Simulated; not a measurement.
## CdH2S2: complex band structure

Wanted: the relaxed cell of CdH2S2, its band edges and its decay constants. It is built by putting S for O in the CdH2O2 structure of space group C2, with the volume rescaled by atomic radii. The parent structure comes from the Materials Project.

Calculated with an electronic-structure code; PBE DFT, plane waves, PAW files, in the first sound run; inputs show where later runs differ.

The structure was built from a prototype and need not be the compound's stable phase.

### 1. Set-up

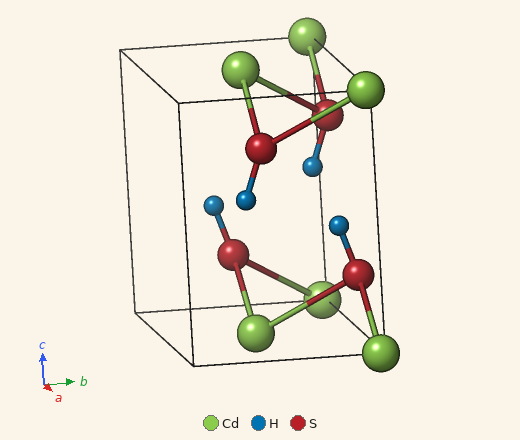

Start, viewed slightly off an axis; cadmium green, hydrogen blue, sulfur red. This picture shows the conventional cell, with its axes. Some periodic images of atoms are drawn too.

### 2. Cell and atoms at rest

The substituted atoms don't fit the parent's cell, so cell and atoms relax together. A small smearing keeps the run stable in case the gap closes on the way.

Input file input.yaml:

```yaml
crystal:
  lattice:
    - [3.5094849056, -1.9908013609, 0.0]
    - [3.5094849056, 1.9908013609, 0.0]
    - [-0.4822710448, 0.0, 5.3855816769]
  atoms:
    - { symbol: Cd, position: [0.022822, 0.977178, 0.0] }
    - { symbol: H, position: [0.410896, 0.174075, 0.56952] }
    - { symbol: H, position: [0.825925, 0.589104, 0.43048] }
    - { symbol: S, position: [0.334855, 0.278358, 0.764051] }
    - { symbol: S, position: [0.721642, 0.665145, 0.235949] }
kpoints:
  mp_grid: { grid: [6, 6, 4] }
scf:
  occupations: { method: gaussian, width: 0.03 }
hamiltonian:
  xc: pbe
output:
  forces: true
  stress: true
relax:
  f_tol: 0.02
  max_steps: 60
  cell: {}
```

Run with:

```bash
$ dft run input.yaml --threads 2 --pin off --max-ram 4096MiB --backend cpu --events-out ev --progress --plain --runs-dir out
```

Numbers of over 12 decimals in the logs are rounded to 6 here.

The log of the run:

```text
Engine: dft, aarch64-unknown-linux-gnu
Pseudopotentials: kind: paw
Pseudopotential: Cd, paw, valence charge 20, recommended cutoff 420 eV (normal), Cd.paw
Pseudopotential: H, paw, valence charge 1, recommended cutoff 420 eV (normal), H.paw
Pseudopotential: S, paw, valence charge 6, recommended cutoff 420 eV (normal), S.paw
Functional definition: PBE
  parameter kappa = 0.804
  parameter beta = 0.066725
  exchange = pbe_x(kappa = kappa, mu = beta*pi^2/3)
  correlation = pbe_c(beta = beta)
Crystal: 5 atoms, lattice volume = 75.255 Å³
Basis set: ecut = 420 eV, 1477 PW (Γ), exchange–correlation on 54×54×80 points (8 copies of the dense FFT grid, shifted against one another)
Bands: 22, of which v1, the nominal top of the filled ones, is band 17 counted from 1 (16 counted from 0)
Symmetry: 2 space group operations
Space group: C2 (ITA 5), of the structure as read, at distance tolerance 4.2e-5 Å
k-points: 47 of 144 (time reversal used)
Non-local potential: Cd, projectors of the file, l = 0: 3, l = 1: 2, l = 2: 2, l = 3: 1
Non-local potential: H, projectors of the file, l = 0: 2, l = 1: 1
Non-local potential: S, projectors of the file, l = 0: 2, l = 1: 2, l = 2: 2
PAW form: soft (Blöchl's): semilocal exchange-correlation on the pseudo side does not see the compensation charge
PAW one-centre angular grid: Cd, 590 points (default); XC on 64 Gauss nodes
PAW one-centre angular grid: H, 110 points (default); XC on 64 Gauss nodes
PAW one-centre angular grid: S, 110 points (default); XC on 64 Gauss nodes
Initial density: superposition of atomic densities (neutral atoms: chi_scale 0, normalization atom), corrected by the library's trained network
Initial wavefunctions: pseudopotential atomic-orbital guess
Functional: x = pbe(κ = 0.804, μ = 0.219515), c = pbe(β = 0.066725)
SCF iter   1: F=—  HF=-10088.984130 eV  |F-HF|=—  |Δ(HF+E_count)|=         —  Δρ=2.45e-3  dr2=2.42e-3  ethr=1.77e-3  ⟨swp⟩=6.3  Hψ=5579  notcnv=0
preconditioner: auto → Resta (q_TF=auto, 2.390 Å⁻¹)  ε∞=4.1  [insulator: Δε(μ)=2.825 eV  Ē_g=12.383 eV  σ=0.030 eV  W_gap=1.00  n_scr=22 (ndim 8)  ℏωp=21.8 eV  f_vac=0.065  D(μ)=0.00/eV (n_scr^D=0)  ε∞_Penn≈4.1]
SCF iter   2: F=—  HF=-10088.979253 eV  |F-HF|=—  |Δ(HF+E_count)|=   4.88e-3  Δρ=1.21e-3  dr2=5.28e-4  ethr=7.13e-6  ⟨swp⟩=2.2  Hψ=1953  notcnv=0  defer=10
SCF iter   3: F=—  HF=-10088.978809 eV  |F-HF|=—  |Δ(HF+E_count)|=   4.44e-4  Δρ=2.82e-4  dr2=4.35e-5  ethr=1.55e-6  ⟨swp⟩=2.0  Hψ=1666  notcnv=0  defer=10
SCF iter   4: F=—  HF=-10088.978828 eV  |F-HF|=—  |Δ(HF+E_count)|=   1.85e-5  Δρ=6.94e-5  dr2=3.58e-6  ethr=1.28e-7  ⟨swp⟩=2.1  Hψ=1513  notcnv=0  defer=10
SCF iter   5: F=—  HF=-10088.978834 eV  |F-HF|=—  |Δ(HF+E_count)|=   6.35e-6  Δρ=1.68e-5  dr2=3.19e-7  ethr=1.05e-8  ⟨swp⟩=2.0  Hψ=1596  notcnv=0  defer=10
SCF iter   6: F=-10088.978835 eV  HF=-10088.978835 eV  |F-HF|=1.46e-8  |Δ(HF+E_count)|=   3.23e-7  Δρ=9.18e-6  dr2=6.45e-8  ethr=2.94e-10  ⟨swp⟩=5.0  Hψ=3649  notcnv=0
SCF 1 converged in 6 iterations: F = -10088.978835 eV  dr2 = 6.45e-8
  greatest PAW one-centre occupation: 1.000 electrons in one spin orbital (limit 2), on the Cd atom at site 0 (counted from 0), in its partial waves of l = 0
relax step   1: F+E_penalty+E_count = -10088.97883453 eV  Δ(F+E_penalty+E_count) = +0.000e0 eV  max|allowed force component| = 1.120e1 eV/Å  Δτ_max = 0.0000 Å  P = +25.214 GPa  Ω = 75.255 Å³  (6 SCF iters, dr2 threshold 1.00e-7 eV, accepted)
Crystal: 5 atoms, lattice volume = 84.194 Å³
Basis set: ecut = 420 eV, 1615 PW (Γ), exchange–correlation on 54×54×80 points (8 copies of the dense FFT grid, shifted against one another)
Initial density: handed on by an earlier stage of this run
Initial wavefunctions: those handed on with the density
iter 1 solved again at ethr=8.83e-4 eV; its pass at ethr=3.10e-3 eV (dr2=3.00e-1 eV) is discarded
SCF iter   1: F=—  HF=-10091.245477 eV  |F-HF|=—  |Δ(HF+E_count)|=         —  Δρ=2.16e-2  dr2=3.01e-1  ethr=8.83e-4  ⟨swp⟩=1.0  Hψ=6686  notcnv=0
preconditioner: auto → Resta (q_TF=auto, 2.346 Å⁻¹)  ε∞=4.1  [insulator: Δε(μ)=2.181 eV  Ē_g=11.787 eV  σ=0.030 eV  W_gap=1.00  n_scr=22 (ndim 8)  ℏωp=20.6 eV  f_vac=0.115  D(μ)=0.00/eV (n_scr^D=0)  ε∞_Penn≈4.1]
SCF iter   2: F=—  HF=-10091.162879 eV  |F-HF|=—  |Δ(HF+E_count)|=   8.26e-2  Δρ=1.02e-2  dr2=5.96e-2  ethr=8.83e-4  ⟨swp⟩=2.7  Hψ=1742  notcnv=0
SCF iter   3: F=—  HF=-10091.144451 eV  |F-HF|=—  |Δ(HF+E_count)|=   1.84e-2  Δρ=1.33e-3  dr2=2.18e-3  ethr=1.75e-4  ⟨swp⟩=2.2  Hψ=1969  notcnv=0  defer=15
SCF iter   4: F=—  HF=-10091.144705 eV  |F-HF|=—  |Δ(HF+E_count)|=   2.55e-4  Δρ=3.29e-4  dr2=1.67e-4  ethr=6.40e-6  ⟨swp⟩=2.6  Hψ=1923  notcnv=0  defer=23
SCF iter   5: F=—  HF=-10091.144918 eV  |F-HF|=—  |Δ(HF+E_count)|=   2.12e-4  Δρ=2.16e-4  dr2=2.87e-5  ethr=4.92e-7  ⟨swp⟩=2.0  Hψ=1631  notcnv=0  defer=23
SCF iter   6: F=—  HF=-10091.144927 eV  |F-HF|=—  |Δ(HF+E_count)|=   9.10e-6  Δρ=4.30e-5  dr2=1.50e-6  ethr=8.43e-8  ⟨swp⟩=2.0  Hψ=1751  notcnv=0  defer=23
SCF iter   7: F=-10091.144932 eV  HF=-10091.144932 eV  |F-HF|=3.40e-7  |Δ(HF+E_count)|=   5.29e-6  Δρ=1.03e-5  dr2=1.36e-7  ethr=1.47e-9  ⟨swp⟩=5.0  Hψ=3590  notcnv=0
SCF 2 converged in 7 iterations: F = -10091.144932 eV  dr2 = 1.36e-7
relax step   2: F+E_penalty+E_count = -10091.14493248 eV  Δ(F+E_penalty+E_count) = -2.166e0 eV  max|allowed force component| = 3.837e0 eV/Å  Δτ_max = 0.0711 Å  P = +8.116 GPa  Ω = 84.194 Å³  energy of the carried Pulay correction = -5.972e-3 eV  (7 SCF iters, dr2 threshold 5.00e-7 eV, accepted)
Crystal: 5 atoms, lattice volume = 91.287 Å³
Basis set: ecut = 420 eV, 1771 PW (Γ), exchange–correlation on 54×54×80 points (8 copies of the dense FFT grid, shifted against one another)
iter 1 solved again at ethr=8.70e-4 eV; its pass at ethr=3.10e-3 eV (dr2=2.96e-1 eV) is discarded
SCF iter   1: F=—  HF=-10091.651819 eV  |F-HF|=—  |Δ(HF+E_count)|=         —  Δρ=2.22e-2  dr2=2.97e-1  ethr=8.70e-4  ⟨swp⟩=1.0  Hψ=6671  notcnv=0
preconditioner: auto → Resta (q_TF=auto, 2.314 Å⁻¹)  ε∞=4.1  [insulator: Δε(μ)=1.661 eV  Ē_g=11.222 eV  σ=0.030 eV  W_gap=1.00  n_scr=22 (ndim 8)  ℏωp=19.8 eV  f_vac=0.120  D(μ)=0.00/eV (n_scr^D=0)  ε∞_Penn≈4.1]
SCF iter   2: F=—  HF=-10091.595383 eV  |F-HF|=—  |Δ(HF+E_count)|=   5.64e-2  Δρ=1.16e-2  dr2=7.30e-2  ethr=8.70e-4  ⟨swp⟩=2.3  Hψ=1406  notcnv=0
SCF iter   3: F=—  HF=-10091.585289 eV  |F-HF|=—  |Δ(HF+E_count)|=   1.01e-2  Δρ=1.24e-3  dr2=1.69e-3  ethr=2.15e-4  ⟨swp⟩=2.1  Hψ=1819  notcnv=0  defer=3
SCF iter   4: F=—  HF=-10091.585730 eV  |F-HF|=—  |Δ(HF+E_count)|=   4.40e-4  Δρ=3.59e-4  dr2=1.32e-4  ethr=4.96e-6  ⟨swp⟩=2.8  Hψ=2109  notcnv=0  defer=10
[...]
relax step   5: F+E_penalty+E_count = -10091.62889288 eV  Δ(F+E_penalty+E_count) = -1.047e-2 eV  max|allowed force component| = 2.910e-1 eV/Å  Δτ_max = 0.0411 Å  P = -0.255 GPa  Ω = 90.723 Å³  energy of the carried Pulay correction = -9.929e-3 eV  (6 SCF iters, dr2 threshold 5.00e-7 eV, accepted)
relax step   6: F+E_penalty+E_count = -10091.63931944 eV  Δ(F+E_penalty+E_count) = -1.043e-2 eV  max|allowed force component| = 5.672e-2 eV/Å  Δτ_max = 0.0939 Å  P = +0.122 GPa  Ω = 92.920 Å³  energy of the carried Pulay correction = -1.119e-2 eV  (6 SCF iters, dr2 threshold 5.00e-7 eV, accepted)
relax step   7: F+E_penalty+E_count = -10091.64022592 eV  Δ(F+E_penalty+E_count) = -9.065e-4 eV  max|allowed force component| = 1.672e-2 eV/Å  Δτ_max = 0.0108 Å  P = -0.002 GPa  Ω = 93.117 Å³  energy of the carried Pulay correction = -1.130e-2 eV  (4 SCF iters, dr2 threshold 3.74e-7 eV, accepted)
relax step   8: F+E_penalty+E_count = -10091.64267011 eV  Δ(F+E_penalty+E_count) = -2.444e-3 eV  max|allowed force component| = 1.857e-2 eV/Å  Δτ_max = 0.0532 Å  P = +0.071 GPa  Ω = 92.626 Å³  energy of the carried Pulay correction = -1.103e-2 eV  (6 SCF iters, dr2 threshold 1.17e-7 eV, accepted)
relax step   9: F+E_penalty+E_count = -10091.64310759 eV  Δ(F+E_penalty+E_count) = -4.375e-4 eV  max|allowed force component| = 3.935e-2 eV/Å  Δτ_max = 0.0617 Å  P = -0.063 GPa  Ω = 92.870 Å³  energy of the carried Pulay correction = -1.116e-2 eV  (6 SCF iters, dr2 threshold 8.57e-8 eV, accepted)
relax step  10: F+E_penalty+E_count = -10091.64339220 eV  Δ(F+E_penalty+E_count) = -2.846e-4 eV  max|allowed force component| = 9.756e-3 eV/Å  Δτ_max = 0.0149 Å  P = +0.006 GPa  Ω = 92.873 Å³  energy of the carried Pulay correction = -1.117e-2 eV  (4 SCF iters, dr2 threshold 2.04e-7 eV, accepted)
relax step  11: F+E_penalty+E_count = -10091.64353866 eV  Δ(F+E_penalty+E_count) = -1.465e-4 eV  max|allowed force component| = 4.631e-3 eV/Å  Δτ_max = 0.0091 Å  P = -0.005 GPa  Ω = 92.781 Å³  energy of the carried Pulay correction = -1.111e-2 eV  (6 SCF iters, dr2 threshold 6.96e-9 eV, accepted)
relax step  12: F+E_penalty+E_count = -10091.65784087 eV  Δ(F+E_penalty+E_count) = -1.430e-2 eV  max|allowed force component| = 1.307e-2 eV/Å  Δτ_max = 0.0000 Å  P = +0.119 GPa  Ω = 92.781 Å³  stress off target by 2.43e-1 GPa  SCF on the basis re-selected at this cell (its energy is not comparable with the rows above)  (7 SCF iters)
relax step  13: F+E_penalty+E_count = -10091.65856004 eV  Δ(F+E_penalty+E_count) = -7.192e-4 eV  max|allowed force component| = 8.033e-3 eV/Å  Δτ_max = 0.0193 Å  P = +0.085 GPa  Ω = 93.223 Å³  energy of the carried Pulay correction = -1.595e-4 eV  (5 SCF iters, dr2 threshold 1.48e-7 eV, accepted)
relax step  14: F+E_penalty+E_count = -10091.65848425 eV  Δ(F+E_penalty+E_count) = +7.579e-5 eV  max|allowed force component| = 2.688e-2 eV/Å  Δτ_max = 0.0450 Å  P = +0.266 GPa  Ω = 94.304 Å³  energy of the carried Pulay correction = -5.504e-4 eV  (6 SCF iters, dr2 threshold 6.72e-8 eV, accepted)
relax step  15: F+E_penalty+E_count = -10091.65850967 eV  Δ(F+E_penalty+E_count) = -2.542e-5 eV  max|allowed force component| = 2.082e-2 eV/Å  Δτ_max = 0.0138 Å  P = -0.143 GPa  Ω = 95.612 Å³  energy of the carried Pulay correction = -1.069e-3 eV  (5 SCF iters, dr2 threshold 3.95e-7 eV, accepted)
relax step  16: F+E_penalty+E_count = -10091.65886534 eV  Δ(F+E_penalty+E_count) = -3.557e-4 eV  max|allowed force component| = 1.291e-2 eV/Å  Δτ_max = 0.0055 Å  P = +0.010 GPa  Ω = 95.106 Å³  energy of the carried Pulay correction = -8.553e-4 eV  (5 SCF iters, dr2 threshold 6.75e-8 eV, accepted)
relax step  17: F+E_penalty+E_count = -10091.65890468 eV  Δ(F+E_penalty+E_count) = -3.934e-5 eV  max|allowed force component| = 2.607e-3 eV/Å  Δτ_max = 0.0048 Å  P = +0.010 GPa  Ω = 95.032 Å³  energy of the carried Pulay correction = -8.330e-4 eV  (8 SCF iters, accepted)
iter 1 solved again at ethr=2.30e-7 eV; its pass at ethr=3.10e-3 eV (dr2=7.82e-5 eV) is discarded
SCF iter   1: F=—  HF=-10091.659438 eV  |F-HF|=—  |Δ(HF+E_count)|=         —  Δρ=9.81e-5  dr2=6.54e-7  ethr=2.30e-7  ⟨swp⟩=3.3  Hψ=7948  notcnv=0
preconditioner: auto → Resta (q_TF=auto, 2.299 Å⁻¹)  ε∞=3.9  [insulator: Δε(μ)=1.858 eV  Ē_g=11.315 eV  σ=0.030 eV  W_gap=1.00  n_scr=22 (ndim 8)  ℏωp=19.4 eV  f_vac=0.134  D(μ)=0.00/eV (n_scr^D=0)  ε∞_Penn≈3.9]
SCF iter   2: F=—  HF=-10091.659675 eV  |F-HF|=—  |Δ(HF+E_count)|=   2.37e-4  Δρ=4.94e-5  dr2=1.67e-7  ethr=1.92e-9  ⟨swp⟩=2.1  Hψ=1642  notcnv=0
SCF iter   3: F=—  HF=-10091.659734 eV  |F-HF|=—  |Δ(HF+E_count)|=   5.99e-5  Δρ=7.85e-6  dr2=6.72e-9  ethr=4.91e-10  ⟨swp⟩=2.0  Hψ=1635  notcnv=0
SCF iter   4: F=—  HF=-10091.659736 eV  |F-HF|=—  |Δ(HF+E_count)|=   1.11e-6  Δρ=7.14e-7  dr2=1.85e-10  ethr=1.98e-11  ⟨swp⟩=2.0  Hψ=1786  notcnv=0
SCF iter   5: F=-10091.659736 eV  HF=-10091.659736 eV  |F-HF|=0.00e0  |Δ(HF+E_count)|=  7.59e-10  Δρ=9.83e-8  dr2=1.55e-11  ethr=1.00e-12  ⟨swp⟩=5.0  Hψ=3648  notcnv=0
SCF 18 converged in 5 iterations: F = -10091.659736 eV  dr2 = 1.55e-11
relax step  18: F+E_penalty+E_count = -10091.65973559 eV  Δ(F+E_penalty+E_count) = -8.309e-4 eV  max|allowed force component| = 2.743e-3 eV/Å  Δτ_max = 0.0000 Å  P = +0.008 GPa  Ω = 95.032 Å³  stress off target by 2.35e-2 GPa  SCF on the basis re-selected at this cell (its energy is not comparable with the rows above)  (5 SCF iters)
basis re-selected at this cell: Δ(F+E_penalty+E_count) = -8.309e-4 eV, ΔP = -0.002 GPa vs the last step (what re-selecting the basis moved, of the pressure what is left beyond the Pulay correction that the steps carried, after the strain that the cell walked since its last selection, with what the two solves' SCF thresholds leave and, on support functions, any second-order correction that the steps lacked; it is no m [...]
SCF converged after 5 iterations
Free energy (F): -10091.659736 eV
Harris-Foulkes:  -10091.659736 eV  (|F-HF|=0.00e0)
Internal energy: -10091.659736 eV  (E = F + TS)
E sigma→0 (E₀):  -10091.659736 eV
Fermi energy:    4.609561 eV
--- Per-component energies (eV) ---
  E_band       = -605.045891
  E_kinetic    = 743.486084
  E_local      = -5240.908855  (includes V_loc(G=0)·N_el)
  E_nonlocal   = 94.861349
  E_hartree    = 2384.051566
  E_xc         = -387.225615
  E_vxc        = -417.310580  (∫ρ·V_xc dr)
  E_paw        = -5286.201083  (= ΣΔE_a)
  E_vpaw       = -553.274826  (= ΣTr[D̂ρ^β])
  E_aug_tail   = -0.002358  (compensation charges beyond the density's cutoff)
  E_ewald      = -2399.720824
  E_smearing   = -0.000000  (= −TS)
  E_closure    = -0.000000  (closes the sum)
  Σ components = -10091.659736   (vs F -10091.659736, Δ=0.00e0)
--- Forces (eV/Å), atoms counted from 1 ---
  atom   1  Cd     0.00000000     0.00006878    -0.00000000
  atom   2  H     -0.00048207     0.00015181    -0.00089726
  atom   3  H      0.00048207     0.00015181     0.00089726
  atom   4  S      0.00115001    -0.00018626    -0.00274298
  atom   5  S     -0.00115001    -0.00018626     0.00274298
  max |Σ_I F_I| component: 1.34e-7 eV/Å
--- Stress (GPa, compression-positive) ---
        0.005440       0.000000       0.008829
        0.000000       0.000592      -0.000000
        0.008829      -0.000000       0.019202
  P = ⅓ Tr σ = 0.0084 GPa (0.084 kbar)
--- Relaxed structure (16 steps of the walk, 16 accepted, 2 SCFs on fresh bases) ---
  F+E_penalty+E_count = -10091.65973559 eV   max|allowed force component| = 2.743e-3 eV/Å   (the final SCF, on the basis selected at the relaxed cell)
  cell:  # Å, volume = 95.0316 Å³
    - [3.656232, -2.102792, 0.147391]
    - [3.656232, 2.102792, 0.147391]
    - [-0.276254, 0.0, 6.169142]
  atoms:
    - { symbol: Cd, position: [0.063135, 0.936865, 3.469446951953614e-18] }
    - { symbol: H, position: [0.396947, 0.270282, 0.576871] }
    - { symbol: H, position: [0.729718, 0.603053, 0.423129] }
    - { symbol: S, position: [0.395824, 0.269484, 0.796414] }
    - { symbol: S, position: [0.730516, 0.604176, 0.203586] }
```

Wall time 1.7 min (2 threads of Arm Neoverse N1, shared host); peak memory 0.44 GiB.

Relaxation path:

| step | energy less that of the first step (eV) | largest force component (eV/Å) | pressure (GPa) | volume (Å³) |
| --- | --- | --- | --- | --- |
| 1 | 0.0000 | 11.1967 | 25.21 | 75.25 |
| 2 | -2.1661 | 3.8367 | 8.12 | 84.19 |
| 3 | -2.6070 | 0.6984 | -1.31 | 91.29 |
| 4 | -2.6396 | 0.3747 | -0.36 | 89.83 |
| 5 | -2.6501 | 0.2910 | -0.25 | 90.72 |
| 6 | -2.6605 | 0.0567 | 0.12 | 92.92 |
| 7 | -2.6614 | 0.0167 | 0.00 | 93.12 |
| 8 | -2.6638 | 0.0186 | 0.07 | 92.63 |
| 9 | -2.6643 | 0.0393 | -0.06 | 92.87 |
| 10 | -2.6646 | 0.0098 | 0.01 | 92.87 |
| 11 | -2.6647 | 0.0046 | 0.00 | 92.78 |
| 12* | -2.6790 | 0.0131 | 0.12 | 92.78 |
| 13 | -2.6797 | 0.0080 | 0.08 | 93.22 |
| 14 | -2.6796 | 0.0269 | 0.27 | 94.30 |
| 15 | -2.6797 | 0.0208 | -0.14 | 95.61 |
| 16 | -2.6800 | 0.0129 | 0.01 | 95.11 |
| 17 | -2.6801 | 0.0026 | 0.01 | 95.03 |
| 18* | -2.6809 | 0.0027 | 0.01 | 95.03 |

Relaxation steps marked * repeat the geometry before them on a plane-wave basis chosen anew for their cell, so energy and pressure can jump there.

The run keeps the 2 symmetry operations that it works with, so distortions that break them were not tested.

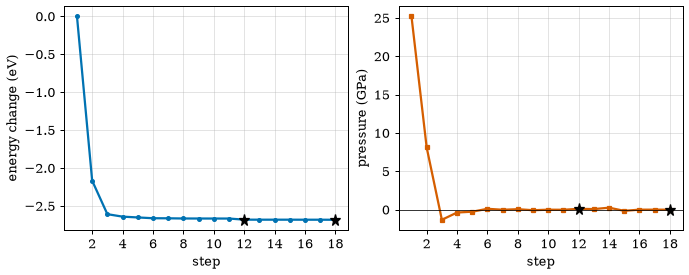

Energy and pressure along the relaxation. Stars mark steps on a basis chosen anew.

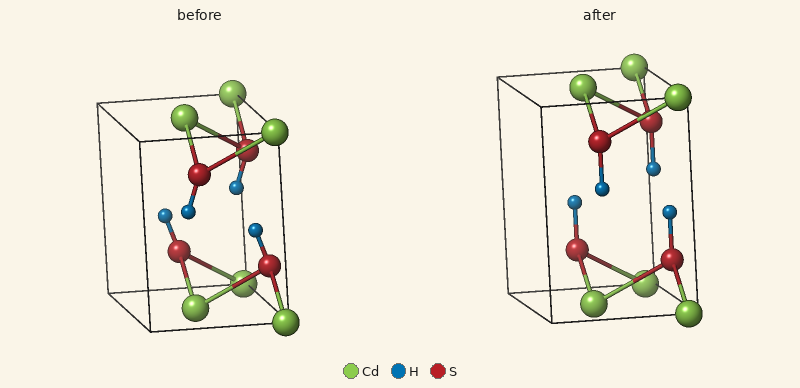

Before and after, at one scale.

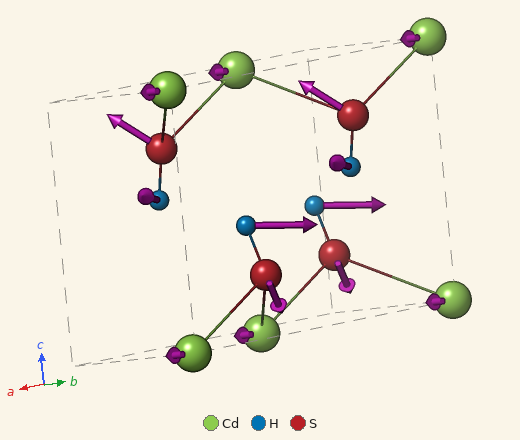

Displacements in the relaxation, exaggerated, measured against the changing cell; the longest in the cell stands for 0.38 Å. Some periodic images of atoms are drawn too.

| cell as run | before | after | change |
| --- | --- | --- | --- |
| a (Å) | 4.035 | 4.220 | +4.6 % |
| b (Å) | 4.035 | 4.220 | +4.6 % |
| c (Å) | 5.407 | 6.175 | +14.2 % |
| α (°) | 94.45 | 90.22 | -4.5 % |
| β (°) | 94.45 | 90.22 | -4.5 % |
| γ (°) | 59.13 | 59.77 | +1.1 % |
| volume (Å³/atom) | 15.05 | 19.01 | +26.3 % |

The atoms that moved most (Å, as changes of fractional coordinates times the final cell):

| atom | dx | dy | dz | length |
| --- | --- | --- | --- | --- |
| H3 | -0.299 | 0.232 | -0.057 | 0.382 |
| H2 | 0.299 | 0.232 | 0.057 | 0.382 |
| S4 | 0.182 | -0.147 | 0.207 | 0.312 |
| S5 | -0.182 | -0.147 | -0.207 | 0.312 |
| Cd1 | 0.000 | -0.170 | 0.000 | 0.170 |

This step gave:

```
free energy  : -10091.6597 eV
Fermi energy : 4.610 eV
pressure     : 0.008411 GPa
```

The largest force component on a free atom ends at 0.0027 eV/Å.

(Part 1 of 3 ends here.)

[Logs are printed without paths, hosts, clocks, repeated set-up lines and the standing remarks that a program may print on its own settings, such as how far it seeks lower states.]

[Hosts, paths, dates, database ids (printed as entryN), source tags and the programs' standing remarks are cut or masked in the printed files.]
